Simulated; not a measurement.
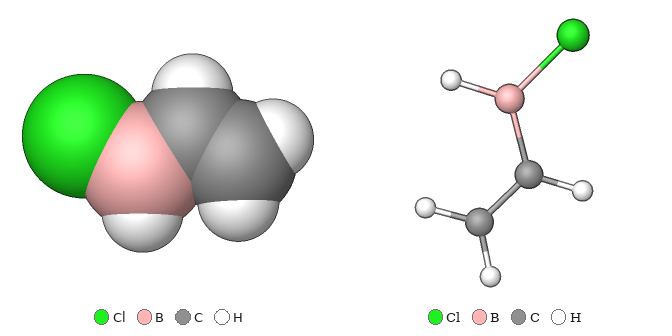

Two views of one molecule.

The geometry was computed by an optimisation with PBE0-D4/def2-TZVP. No frequency run is at hand to confirm it as a minimum.

Give the formula.

C2H4BCl, 8 atoms: 2 carbon, 4 hydrogen, 1 boron and 1 chlorine.

How many atoms are distinct by symmetry?

8: 1 Cl, 1 B, 1 C, 1 C, 1 H, 1 H, 1 H, 1 H.

The parts below concern this one geometry. Atoms keep their numbers from picture to picture.

## Geometry

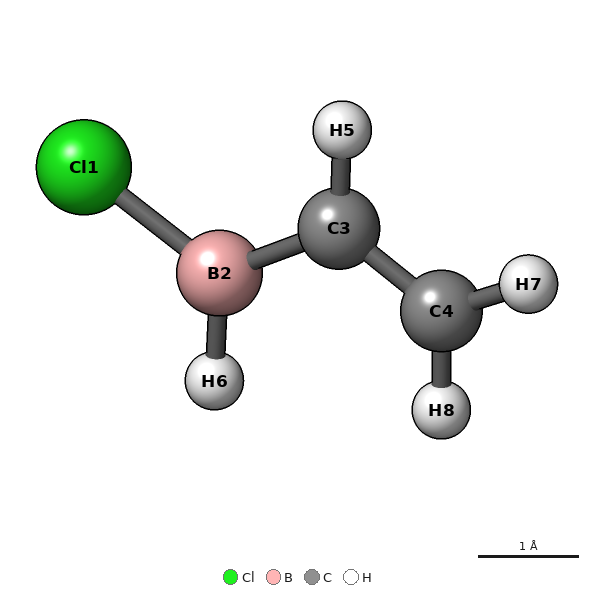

No frequency run is at hand to confirm it as a minimum.

List the bonds and their lengths.

```csv
bond,length (Å)
Cl1–B2,1.750
B2–C3,1.531
B2–H6,1.194
C3–C4,1.337
C3–H5,1.088
C4–H7,1.086
C4–H8,1.086
```

## Dipole moment

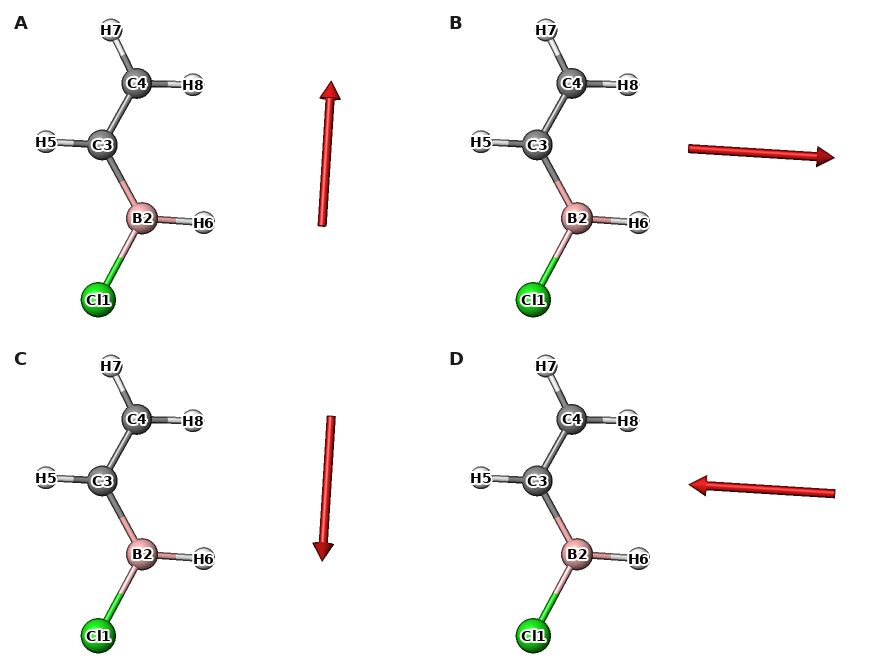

The same molecule four times, each with an arrow. No frequency run is at hand to confirm it as a minimum. Level of theory: RKS PBE0-D4/def2-TZVP.

Which arrow points along the dipole moment, from the negative to the positive end?

A. The dipole moment is 1.96 D; it points from the side of Cl1 to the side of H7 (the outermost atoms at the two ends).

## Electronic properties

No frequency run is at hand to confirm it as a minimum. Method: RKS PBE0-D4/def2-TZVPP.

What is the dispersion correction?

−11.4 kJ/mol.

Give the HOMO energy (Kohn–Sham orbital) at this level.

−8.46 eV.

What is the HOMO–LUMO gap?

6.39 eV.

## Charges

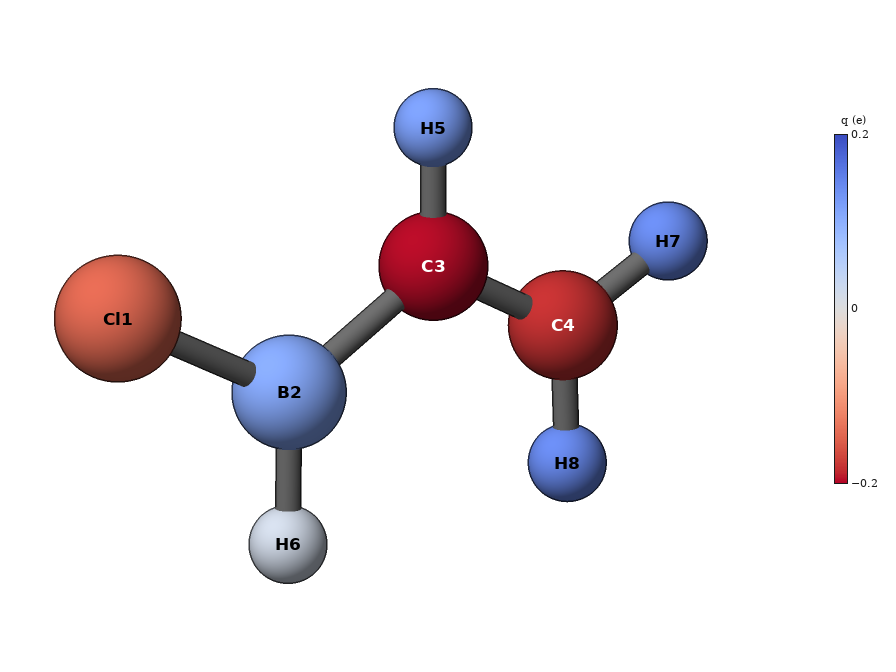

Atoms are coloured by their Mulliken charges. No frequency run is at hand to confirm it as a minimum. Level of theory: RKS PBE0-D4/def2-TZVP.

Which atom carries the highest charge (most positive or least negative)?

H7, H8 (0.14 e).

And the lowest?

C3 (−0.20 e).

Give the Mulliken charges atom by atom.

```json
{"atom": "Cl1", "value (e)": "−0.14"}
{"atom": "B2", "value (e)": "0.11"}
{"atom": "C3", "value (e)": "−0.20"}
{"atom": "C4", "value (e)": "−0.18"}
{"atom": "H5", "value (e)": "0.12"}
{"atom": "H6", "value (e)": "0.02"}
{"atom": "H7", "value (e)": "0.14"}
{"atom": "H8", "value (e)": "0.14"}
```

Mulliken values depend strongly on the basis set and can even reverse the polarity of a bond.

Wall-clock times with 8 atoms in the input: PBE0-D4/def2-TZVPP, 2.3 s; PBE0-D4/def2-TZVP, 17 s. They ran on 2 threads of virtual AMD Turin. Launch command: `dft run in.yaml --threads 2 --pin off --events-out ev --progress --plain --max-ram 4352MiB`. Each time covers all that its run computed. The hosts were shared, and the program was a development build.
